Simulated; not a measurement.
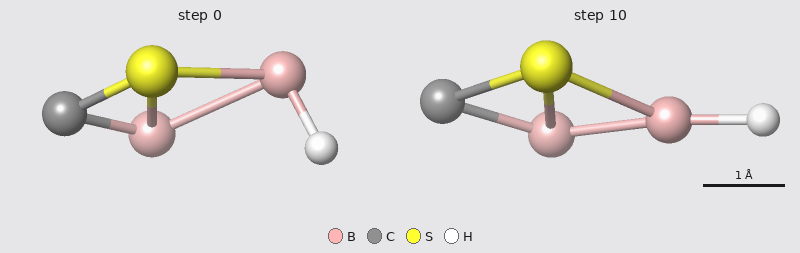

The structure of CHB$_{2}$S (charge +1) before (left) and after (right) a relaxation, at one scale.

Style: ball-and-stick. Shown from a free direction.



Level of theory: RKS PBE-D4/def2-SVP. Settings: force threshold 0.03 eV/Å; at most 250 steps.

> What changed between the two?

The energy falls by 147.6 kcal/mol in 9 accepted moves (10 points after the start). Largest force component: 26 eV/Å at the start, 0.011 eV/Å at the end. The line search rejected the trial step at point 5 of the run, counted from 0. The H atom moves most after the best rigid fit: 0.65 Å. Largest moves by element: H 0.65 Å, B 0.60 Å, C 0.39 Å, S 0.30 Å. Some distances before and after: C–S 1.372 → 1.793 Å, B–S 1.631 → 1.929 Å, B–B 1.867 → 1.620 Å, B–C 1.372 → 1.533 Å. Bond angles that change, for instance: B–B–H 100.2° → 165.6°, S–B–H 100.2° → 130.7°, B–S–C 117.4° → 97.3°. The run took 10 s on 2 threads of Arm Neoverse V2, on a shared host.
